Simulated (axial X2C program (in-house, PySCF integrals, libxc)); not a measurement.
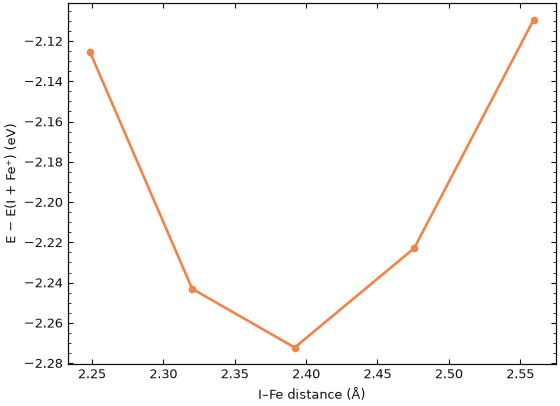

Figure 1. Energy at 5 bond lengths, for one set of occupations held fixed; the line joins the points. A polynomial of degree 3 through 5 points gives rₑ = 2.384 Å, ωₑ = 305.5 cm⁻¹ and Bₑ = 0.07640 cm⁻¹. The minimum lies 2.27 eV below I + Fe⁺, each computed as one determinant at the same level.

# Relativistic diatomic calculation for IFe⁺

System: IFe⁺, single determinant with Ω = 4.
Method: PBE0, two-component X2C with atomic mean-field Coulomb and Gaunt terms, I dyall-cv3z, Fe dyall-cv3z (cores contracted) (axial X2C program (in-house, PySCF integrals, libxc)).

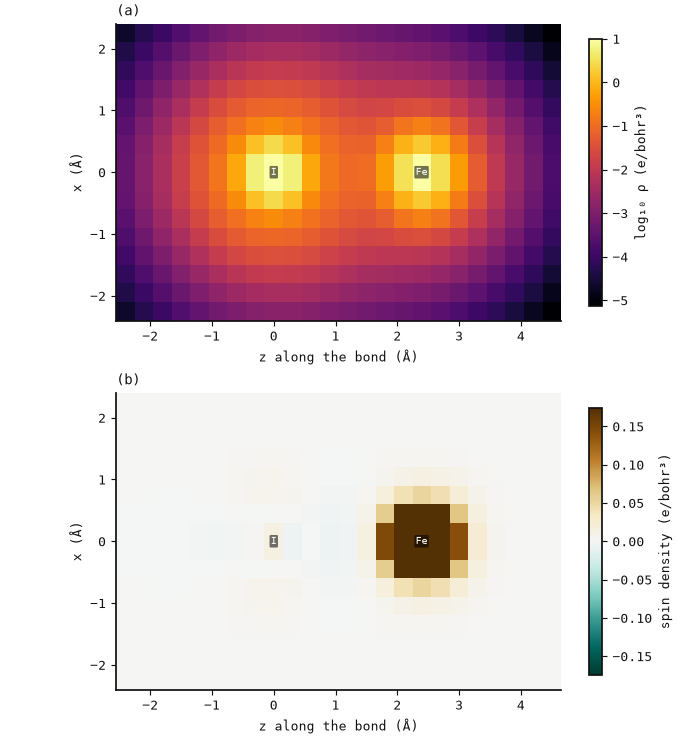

Figure 2. (a) electron density on a logarithmic scale; (b) spin density, in a plane that holds the axis, at 2.39 Å, on points 0.3 Å apart (one half computed, the other mirrored); the structure near the nuclei is finer than these points.

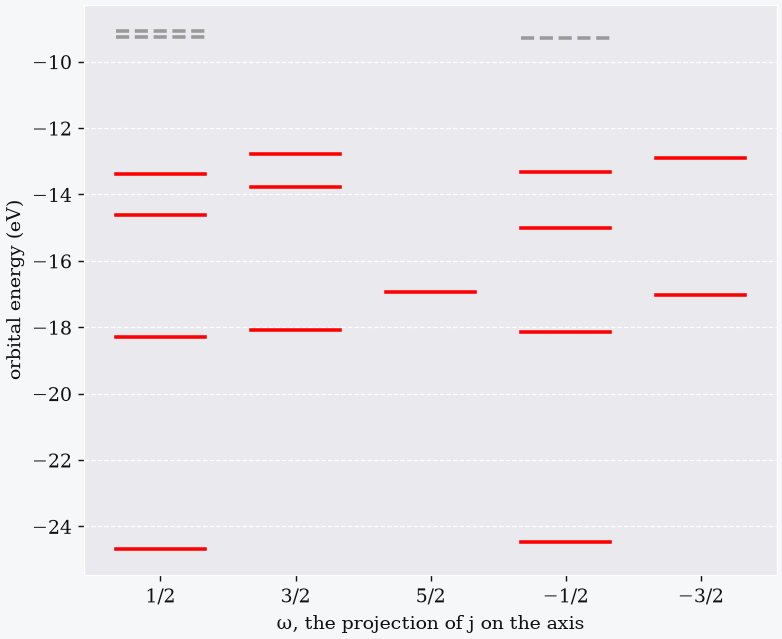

Figure 3. Orbital energies near the frontier at 2.39 Å, filled (solid) and empty (dashed). The highest filled spinor (3/2; 89 % I p, 6 % Fe p) lies at −12.77 eV, the lowest empty one (−1/2; 70 % Fe d, 25 % Fe s) at −9.29 eV.

These pictures come from the run below.

**The input**
```
{"zs": [53, 26], "q": 1, "bas": ["dyall-cv3z", "dyall-cv3z"], "levels": ["PBE0", "HF", "BLYP"], "cc": true, "r0": 2.49, "thr": -2.0, "nmax": 90, "npts": 10, "nst": 2, "ntry": 6}
```

The line is the task of a batch: nuclear charges, charge, bases, the levels to run, a first guess of the distance and further settings. This report covers PBE0 with spin-orbit coupling. The log is that of the reference distance 2.392 Å.

Launched within a batch (the task file carries these settings):
```bash
python <driver script> task.json out
```

**The program's output**
```
two-component X2C + atomic mean field  PBE0
basis functions 232  fitting functions 1227  grid points 5800
iter        total energy     max residual
   1      -8384.207977903     1.09e+00
   2      -8384.248873172     2.07e-03
   3      -8384.248912060     2.25e-03
   4      -8384.248918867     5.12e-04
   5      -8384.248923541     3.15e-04
   6      -8384.248923826     4.44e-05
   7      -8384.248923853     1.69e-05
   8      -8384.248923855     5.41e-06
converged
one-electron -12093.74510587  Coulomb 3647.96546108  exact exchange -58.73612104  xc functional -179.91123066  nuclear repulsion 304.85208890  atomic mean-field constant -4.67401628
```

**The points of the curve**

| R (Å) | E (hartree) | dipole (D; origin at the first atom, positive when the second is positive) | highest filled (eV) | lowest empty (eV) |
| --- | --- | --- | --- | --- |
| 2.248 | −8384.243522 | 10.27 | −12.99 | −9.23 |
| 2.320 | −8384.247851 | 10.72 | −12.88 | −9.25 |
| 2.392 | −8384.248924 | 11.16 | −12.77 | −9.29 |
| 2.476 | −8384.247112 | 11.65 | −12.64 | −9.41 |
| 2.559 | −8384.242939 | 12.10 | −12.52 | −9.55 |

**Results in brief**

- outcome: converged
- bond length rₑ: 2.384 Å
- ωₑ: 305.5 cm⁻¹
- energy at the minimum: −8384.24894 hartree
- depth below the fragments: 2.27 eV
- hardware: 1 thread of Intel Xeon @ 2.60GHz (Ice Lake), 24 GiB of memory available, shared host
- wall time: 8.7 s
- peak memory: 0.91 GiB

**Remarks**

Caveats: 5 of the 10 points asked for were kept.
